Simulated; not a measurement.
# TiSe: geometry relaxation (part 1 of 3)

System: TiSe (P6/mmm, 6 atoms in the cell).
Method: DFT PBE, scalar-relativistic, plane waves, PAW, no spin polarisation.

The structure was made by a generator, so it may or may not be a known phase. Figures and captions count atoms from 1; the log counts them from 0 in places.

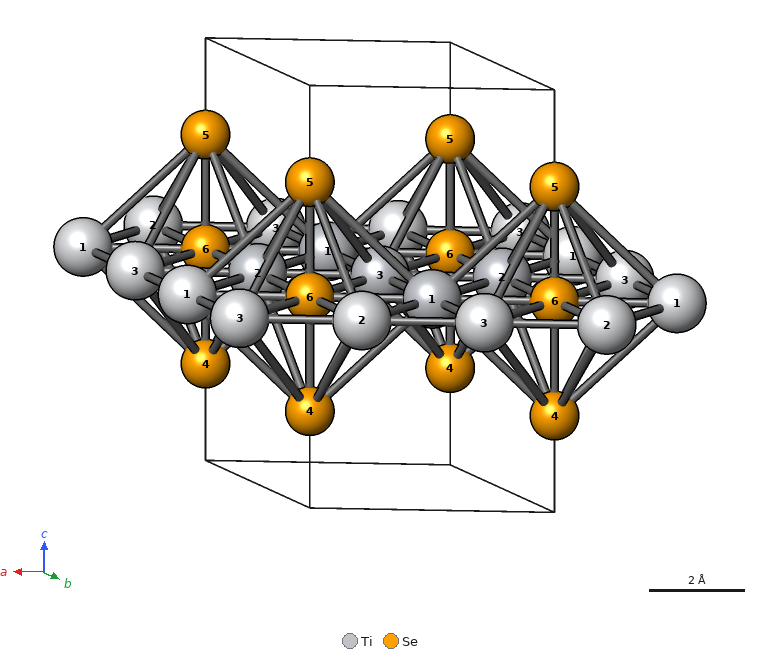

Fig. 1: The structure as given in the input (ball-and-stick view of the cell of the calculation, seen at an oblique angle; neighbours outside the cell are drawn fainter; atoms are numbered from 1 in the order of the input). An atom can appear more than once, as a periodic image.

### Summary

- outcome: converged
- space group (tolerance 0.01 Å): P6/mmm (191)
- electrons treated: 84
- free energy: −23903.5366 eV
- Fermi energy: 5.689 eV
- gap on the k-point mesh: none (metallic)
- pressure: −0.01 GPa
- final volume: 186.95 Å³
- largest force (length of the vector) at the end: 0.010 eV/Å
- final cell: a = 5.207 Å, b = 5.207 Å, c = 7.962 Å, α = 90.00°, β = 90.00°, γ = 120.00°
- hardware: 1 thread of Arm Neoverse V1, 24 GiB of memory available, shared host
- wall time: 9 min
- peak memory: 0.74 GiB

### Input
```yaml
crystal:
  lattice:
    - [5.2136473736, 0.0, 0.0]
    - [-2.6068236868, 4.515151072, 0.0]
    - [0.0, 0.0, 9.1837071319]
  atoms:
    - { symbol: Ti, position: [0.5, 0.0, 0.5] }
    - { symbol: Ti, position: [0.0, 0.5, 0.5] }
    - { symbol: Ti, position: [0.5, 0.5, 0.5] }
    - { symbol: Se, position: [0.0, 0.0, 0.2291024281] }
    - { symbol: Se, position: [0.0, 0.0, 0.7708975719] }
    - { symbol: Se, position: [0.0, 0.0, 0.5] }
basis:
  ecutwfc: 420
kpoints:
  mp_grid: { grid: [12, 12, 4] }
hamiltonian:
  xc: pbe
scf:
  occupations: { method: gaussian, width: 0.1 }
output:
  forces: true
  stress: true
  eigenvalues: true
  write_density: true
  write_potential: true
  elf: true
  volumetric_format: npy
relax:
  adjacent_minimum: "off"
  f_tol: 0.01
  max_steps: 80
  cell: { stress_tol: 0.05 }
```

Run as:
```bash
dft run input.yaml --threads 1 --pin off --max-ram 2560MiB --backend cpu --events-out ev --progress --plain --runs-dir out
```

### What the program printed
```
Engine: dft, aarch64-unknown-linux-gnu
Pseudopotentials: kind: paw
Pseudopotential: Ti, paw, valence charge 12, recommended cutoff 420 eV (normal), Ti.paw
Pseudopotential: Se, paw, valence charge 16, recommended cutoff 420 eV (normal), Se.paw
Functional definition: PBE
  parameter kappa = 0.804
  parameter beta = 0.06672455060314922
  exchange = pbe_x(kappa = kappa, mu = beta*pi^2/3)
  correlation = pbe_c(beta = beta)
Crystal: 6 atoms, lattice volume = 216.188 Å³
Basis set: ecut = 420 eV, 4225 PW (Γ), exchange–correlation on 72×72×128 points (8 copies of the dense FFT grid, shifted against one another)
Bands: 51, of which v1, the nominal top of the filled ones, is band 42 counted from 1 (41 counted from 0)
Symmetry: 24 space group operations
Space group: P6/mmm (ITA 191), of the structure as read, at distance tolerance 6.0e-5 Å
k-points: 57 of 576
Non-local potential: Ti, projectors of the file, l = 0: 3, l = 1: 2, l = 2: 3, l = 3: 1
Non-local potential: Se, projectors of the file, l = 0: 2, l = 1: 2, l = 2: 3, l = 3: 1
PAW form: soft (Blöchl's): semilocal exchange-correlation on the pseudo side does not see the compensation charge
PAW one-centre angular grid: Ti, 590 points (default); XC on 64 Gauss nodes
PAW one-centre angular grid: Se, 590 points (default); XC on 64 Gauss nodes
Initial density: superposition of atomic densities (neutral atoms: chi_scale 0, normalization atom), corrected by the library's trained network
Initial wavefunctions: pseudopotential atomic-orbital guess
Functional: x = pbe(κ = 0.804, μ = 0.2195149727645171), c = pbe(β = 0.06672455060314922)
SCF iter   1: F=—  HF=-23903.017451 eV  |F-HF|=—  |Δ(HF+E_count)|=         —  Δρ=7.59e-3  dr2=1.78e-1  ethr=1.77e-3  ⟨swp⟩=6.4  Hψ=10689  notcnv=0
preconditioner: auto → LDOS  [metal: Δε(μ)=0.043 eV  Ē_g=5.674 eV  σ=0.100 eV  W_gap=0.24  n_scr=36 (ndim 8)  ℏωp=13.8 eV  f_vac=0.345  D(μ)=3.34/eV (n_scr^D=22)  β→1.0]
SCF iter   2: F=—  HF=-23903.061134 eV  |F-HF|=—  |Δ(HF+E_count)|=   4.37e-2  Δρ=6.58e-3  dr2=4.37e-1  ethr=2.12e-4  ⟨swp⟩=2.0  Hψ=4594  notcnv=0  defer=102  recentre
SCF iter   3: F=—  HF=-23903.002153 eV  |F-HF|=—  |Δ(HF+E_count)|=   5.90e-2  Δρ=2.89e-3  dr2=3.80e-2  ethr=2.12e-4  ⟨swp⟩=2.0  Hψ=4022  notcnv=0  defer=102
SCF iter   4: F=—  HF=-23903.000243 eV  |F-HF|=—  |Δ(HF+E_count)|=   1.91e-3  Δρ=3.67e-4  dr2=4.82e-4  ethr=4.53e-5  ⟨swp⟩=2.0  Hψ=3818  notcnv=0  defer=57
SCF iter   5: F=—  HF=-23903.000430 eV  |F-HF|=—  |Δ(HF+E_count)|=   1.87e-4  Δρ=1.20e-4  dr2=4.49e-5  ethr=5.74e-7  ⟨swp⟩=2.0  Hψ=3644  notcnv=0  defer=57
SCF iter   6: F=—  HF=-23903.000555 eV  |F-HF|=—  |Δ(HF+E_count)|=   1.25e-4  Δρ=4.45e-5  dr2=4.10e-6  ethr=5.35e-8  ⟨swp⟩=2.0  Hψ=5051  notcnv=0  defer=57
SCF iter   7: F=—  HF=-23903.000558 eV  |F-HF|=—  |Δ(HF+E_count)|=   3.39e-6  Δρ=1.75e-5  dr2=9.64e-7  ethr=4.88e-9  ⟨swp⟩=2.2  Hψ=5067  notcnv=0  defer=57
SCF iter   8: F=-23903.000559 eV  HF=-23903.000558 eV  |F-HF|=2.87e-8  |Δ(HF+E_count)|=   4.17e-7  Δρ=3.46e-6  dr2=1.45e-8  ethr=1.19e-10  ⟨swp⟩=13.4  Hψ=20504  notcnv=0
SCF 1 converged in 8 iterations: F = -23903.000559 eV  dr2 = 1.45e-8
  greatest PAW one-centre occupation: 1.000 electrons in one spin orbital (limit 2), on the Se atom at site 5 (counted from 0), in its partial waves of l = 2
relax step   1: F+E_penalty+E_count = -23903.00055850 eV  Δ(F+E_penalty+E_count) = +0.000e0 eV  max|allowed force component| = 4.982e-2 eV/Å  Δτ_max = 0.0000 Å  P = -0.155 GPa  Ω = 216.188 Å³  (8 SCF iters, dr2 threshold 1.00e-7 eV, accepted)
Crystal: 6 atoms, lattice volume = 213.561 Å³
Basis set: ecut = 420 eV, 4165 PW (Γ), exchange–correlation on 72×72×128 points (8 copies of the dense FFT grid, shifted against one another)
Initial density: handed on by an earlier stage of this run
Initial wavefunctions: those handed on with the density
iter 1 solved again at ethr=1.44e-4 eV; its pass at ethr=3.10e-3 eV (dr2=1.21e-1 eV) is discarded
SCF iter   1: F=—  HF=-23903.017567 eV  |F-HF|=—  |Δ(HF+E_count)|=         —  Δρ=3.60e-3  dr2=1.26e-1  ethr=1.44e-4  ⟨swp⟩=1.0  Hψ=11005  notcnv=0
preconditioner: auto → LDOS  [metal: Δε(μ)=0.050 eV  Ē_g=5.630 eV  σ=0.100 eV  W_gap=0.27  n_scr=36 (ndim 8)  ℏωp=13.9 eV  f_vac=0.327  D(μ)=3.31/eV (n_scr^D=22)  β→1.0]
SCF iter   2: F=—  HF=-23903.045026 eV  |F-HF|=—  |Δ(HF+E_count)|=   2.75e-2  Δρ=6.29e-3  dr2=3.45e-1  ethr=1.44e-4  ⟨swp⟩=2.0  Hψ=4220  notcnv=0  recentre
SCF iter   3: F=—  HF=-23903.004748 eV  |F-HF|=—  |Δ(HF+E_count)|=   4.03e-2  Δρ=3.72e-4  dr2=6.25e-4  ethr=1.44e-4  ⟨swp⟩=2.0  Hψ=4230  notcnv=0  defer=39
SCF iter   4: F=—  HF=-23903.004694 eV  |F-HF|=—  |Δ(HF+E_count)|=   5.43e-5  Δρ=1.99e-4  dr2=1.60e-4  ethr=7.44e-7  ⟨swp⟩=3.8  Hψ=5914  notcnv=0  defer=39
SCF iter   5: F=—  HF=-23903.004681 eV  |F-HF|=—  |Δ(HF+E_count)|=   1.33e-5  Δρ=5.37e-5  dr2=6.80e-6  ethr=1.90e-7  ⟨swp⟩=2.0  Hψ=4868  notcnv=0  defer=39
SCF iter   6: F=—  HF=-23903.004788 eV  |F-HF|=—  |Δ(HF+E_count)|=   1.07e-4  Δρ=1.81e-5  dr2=1.10e-6  ethr=8.09e-9  ⟨swp⟩=2.0  Hψ=5062  notcnv=0  defer=39
SCF iter   7: F=-23903.004789 eV  HF=-23903.004789 eV  |F-HF|=1.00e-7  |Δ(HF+E_count)|=   5.85e-7  Δρ=5.86e-6  dr2=5.82e-8  ethr=1.85e-10  ⟨swp⟩=13.0  Hψ=21232  notcnv=0
SCF 2 converged in 7 iterations: F = -23903.004789 eV  dr2 = 5.82e-8
relax step   2: F+E_penalty+E_count = -23903.00478881 eV  Δ(F+E_penalty+E_count) = -4.230e-3 eV  max|allowed force component| = 1.401e-2 eV/Å  Δτ_max = 0.0299 Å  P = -0.112 GPa  Ω = 213.561 Å³  energy of the carried Pulay correction = +1.421e-4 eV  (7 SCF iters, dr2 threshold 1.55e-7 eV, accepted)
Crystal: 6 atoms, lattice volume = 201.961 Å³
Basis set: ecut = 420 eV, 3971 PW (Γ), exchange–correlation on 72×72×128 points (8 copies of the dense FFT grid, shifted against one another)
SCF iter   1: F=—  HF=-23903.289137 eV  |F-HF|=—  |Δ(HF+E_count)|=         —  Δρ=1.77e-2  dr2=2.83e0  ethr=3.10e-3  ⟨swp⟩=9.9  Hψ=10409  notcnv=0
preconditioner: auto → LDOS  [metal: Δε(μ)=0.069 eV  Ē_g=5.514 eV  σ=0.100 eV  W_gap=0.37  n_scr=36 (ndim 8)  ℏωp=14.3 eV  f_vac=0.297  D(μ)=3.32/eV (n_scr^D=22)  β→1.0]
SCF iter   2: F=—  HF=-23903.938095 eV  |F-HF|=—  |Δ(HF+E_count)|=   6.49e-1  Δρ=2.82e-2  dr2=6.59e0  ethr=3.10e-3  ⟨swp⟩=3.0  Hψ=4701  notcnv=0  defer=135  recentre
SCF iter   3: F=—  HF=-23903.037414 eV  |F-HF|=—  |Δ(HF+E_count)|=   9.01e-1  Δρ=3.32e-3  dr2=4.75e-2  ethr=3.10e-3  ⟨swp⟩=2.9  Hψ=4386  notcnv=0  defer=105
SCF iter   4: F=—  HF=-23903.031074 eV  |F-HF|=—  |Δ(HF+E_count)|=   6.34e-3  Δρ=1.14e-3  dr2=7.03e-3  ethr=5.65e-5  ⟨swp⟩=2.0  Hψ=5394  notcnv=0  defer=94
SCF iter   5: F=—  HF=-23903.030174 eV  |F-HF|=—  |Δ(HF+E_count)|=   9.00e-4  Δρ=6.24e-4  dr2=2.50e-3  ethr=8.36e-6  ⟨swp⟩=2.0  Hψ=5030  notcnv=0  defer=94
SCF iter   6: F=—  HF=-23903.030053 eV  |F-HF|=—  |Δ(HF+E_count)|=   1.21e-4  Δρ=2.10e-4  dr2=2.43e-4  ethr=2.98e-6  ⟨swp⟩=2.0  Hψ=3069  notcnv=0  defer=94
SCF iter   7: F=—  HF=-23903.030137 eV  |F-HF|=—  |Δ(HF+E_count)|=   8.48e-5  Δρ=3.76e-5  dr2=2.28e-6  ethr=2.90e-7  ⟨swp⟩=2.0  Hψ=5086  notcnv=0  defer=94
SCF iter   8: F=—  HF=-23903.030140 eV  |F-HF|=—  |Δ(HF+E_count)|=   2.87e-6  Δρ=1.81e-5  dr2=1.81e-6  ethr=3.75e-10  ⟨swp⟩=17.1  Hψ=29886  notcnv=0
SCF iter   9: F=-23903.030140 eV  HF=-23903.030141 eV  |F-HF|=1.32e-7  |Δ(HF+E_count)|=   2.38e-7  Δρ=5.42e-6  dr2=1.63e-7  ethr=3.75e-10  ⟨swp⟩=8.5  Hψ=20393  notcnv=0
SCF 3 converged in 9 iterations: F = -23903.030140 eV  dr2 = 1.63e-7
relax step   3: F+E_penalty+E_count = -23903.03014038 eV  Δ(F+E_penalty+E_count) = -2.535e-2 eV  max|allowed force component| = 3.165e-2 eV/Å  Δτ_max = 0.1319 Å  P = +0.146 GPa  Ω = 201.961 Å³  energy of the carried Pulay correction = +7.908e-4 eV  (9 SCF iters, dr2 threshold 3.15e-7 eV, accepted)
Crystal: 6 atoms, lattice volume = 191.478 Å³
Basis set: ecut = 420 eV, 3729 PW (Γ), exchange–correlation on 72×72×128 points (8 copies of the dense FFT grid, shifted against one another)
SCF iter   1: F=—  HF=-23903.359873 eV  |F-HF|=—  |Δ(HF+E_count)|=         —  Δρ=2.13e-2  dr2=3.87e0  ethr=3.10e-3  ⟨swp⟩=10.4  Hψ=10940  notcnv=0
preconditioner: auto → LDOS  [metal: Δε(μ)=0.004 eV  Ē_g=5.546 eV  σ=0.100 eV  W_gap=0.02  n_scr=36 (ndim 8)  ℏωp=14.7 eV  f_vac=0.270  D(μ)=6.37/eV (n_scr^D=42)  β→1.0]
SCF iter   2: F=—  HF=-23903.111576 eV  |F-HF|=—  |Δ(HF+E_count)|=   2.48e-1  Δρ=8.03e-3  dr2=2.15e-1  ethr=3.10e-3  ⟨swp⟩=3.0  Hψ=4331  notcnv=0  defer=110
SCF iter   3: F=—  HF=-23903.070714 eV  |F-HF|=—  |Δ(HF+E_count)|=   4.09e-2  Δρ=2.20e-3  dr2=1.68e-2  ethr=2.55e-4  ⟨swp⟩=2.9  Hψ=5443  notcnv=0  defer=110
SCF iter   4: F=—  HF=-23903.066761 eV  |F-HF|=—  |Δ(HF+E_count)|=   3.95e-3  Δρ=7.73e-4  dr2=1.88e-3  ethr=2.00e-5  ⟨swp⟩=2.0  Hψ=5129  notcnv=0  defer=110
SCF iter   5: F=—  HF=-23903.066743 eV  |F-HF|=—  |Δ(HF+E_count)|=   1.82e-5  Δρ=2.44e-4  dr2=1.51e-4  ethr=2.24e-6  ⟨swp⟩=2.1  Hψ=5112  notcnv=0  defer=110
SCF iter   6: F=—  HF=-23903.067006 eV  |F-HF|=—  |Δ(HF+E_count)|=   2.63e-4  Δρ=9.22e-5  dr2=2.51e-5  ethr=1.80e-7  ⟨swp⟩=2.1  Hψ=5262  notcnv=0  defer=110
SCF iter   7: F=—  HF=-23903.067012 eV  |F-HF|=—  |Δ(HF+E_count)|=   6.73e-6  Δρ=3.49e-5  dr2=5.39e-6  ethr=2.99e-8  ⟨swp⟩=2.0  Hψ=4851  notcnv=0  defer=110
SCF iter   8: F=-23903.067013 eV  HF=-23903.067013 eV  |F-HF|=9.16e-9  |Δ(HF+E_count)|=   9.92e-7  Δρ=5.01e-6  dr2=4.18e-8  ethr=5.22e-10  ⟨swp⟩=15.2  Hψ=25211  notcnv=0
SCF 4 converged in 8 iterations: F = -23903.067013 eV  dr2 = 4.18e-8
relax step   4: F+E_penalty+E_count = -23903.06701334 eV  Δ(F+E_penalty+E_count) = -3.687e-2 eV  max|allowed force component| = 2.479e-1 eV/Å  Δτ_max = 0.1408 Å  P = +0.413 GPa  Ω = 191.478 Å³  energy of the carried Pulay correction = +1.409e-3 eV  (8 SCF iters, dr2 threshold 4.38e-7 eV, accepted)
Crystal: 6 atoms, lattice volume = 190.701 Å³
Basis set: ecut = 420 eV, 3753 PW (Γ), exchange–correlation on 72×72×128 points (8 copies of the dense FFT grid, shifted against one another)
iter 1 solved again at ethr=1.07e-3 eV; its pass at ethr=3.10e-3 eV (dr2=8.97e-1 eV) is discarded
SCF iter   1: F=—  HF=-23903.295284 eV  |F-HF|=—  |Δ(HF+E_count)|=         —  Δρ=1.31e-2  dr2=8.82e-1  ethr=1.07e-3  ⟨swp⟩=1.1  Hψ=14247  notcnv=0
preconditioner: auto → LDOS  [metal: Δε(μ)=0.031 eV  Ē_g=5.585 eV  σ=0.100 eV  W_gap=0.17  n_scr=36 (ndim 8)  ℏωp=14.7 eV  f_vac=0.260  D(μ)=4.93/eV (n_scr^D=34)  β→1.0]
SCF iter   2: F=—  HF=-23903.272368 eV  |F-HF|=—  |Δ(HF+E_count)|=   2.29e-2  Δρ=8.50e-3  dr2=3.95e-1  ethr=1.05e-3  ⟨swp⟩=3.1  Hψ=5363  notcnv=0  defer=1
SCF iter   3: F=—  HF=-23903.200976 eV  |F-HF|=—  |Δ(HF+E_count)|=   7.14e-2  Δρ=1.31e-3  dr2=5.81e-3  ethr=4.71e-4  ⟨swp⟩=3.0  Hψ=4569  notcnv=0  defer=65
SCF iter   4: F=—  HF=-23903.200467 eV  |F-HF|=—  |Δ(HF+E_count)|=   5.09e-4  Δρ=3.49e-4  dr2=2.82e-4  ethr=6.92e-6  ⟨swp⟩=2.0  Hψ=4763  notcnv=0  defer=65
SCF iter   5: F=—  HF=-23903.200706 eV  |F-HF|=—  |Δ(HF+E_count)|=   2.38e-4  Δρ=9.96e-5  dr2=2.13e-5  ethr=3.35e-7  ⟨swp⟩=2.0  Hψ=5181  notcnv=0  defer=65
SCF iter   6: F=—  HF=-23903.200730 eV  |F-HF|=—  |Δ(HF+E_count)|=   2.41e-5  Δρ=3.50e-5  dr2=3.52e-6  ethr=2.54e-8  ⟨swp⟩=2.0  Hψ=5097  notcnv=0  defer=65
SCF iter   7: F=-23903.200732 eV  HF=-23903.200732 eV  |F-HF|=7.56e-8  |Δ(HF+E_count)|=   2.63e-6  Δρ=1.08e-5  dr2=2.88e-7  ethr=7.14e-10  ⟨swp⟩=15.5  Hψ=28962  notcnv=0
SCF 5 converged in 7 iterations: F = -23903.200732 eV  dr2 = 2.88e-7
relax step   5: F+E_penalty+E_count = -23903.20073249 eV  Δ(F+E_penalty+E_count) = -1.337e-1 eV  max|allowed force component| = 6.857e-1 eV/Å  Δτ_max = 0.1927 Å  P = -1.184 GPa  Ω = 190.701 Å³  energy of the carried Pulay correction = +1.456e-3 eV  (7 SCF iters, dr2 threshold 6.00e-7 eV, accepted)
Crystal: 6 atoms, lattice volume = 183.672 Å³
Basis set: ecut = 420 eV, 3559 PW (Γ), exchange–correlation on 72×72×128 points (8 copies of the dense FFT grid, shifted against one another)
```
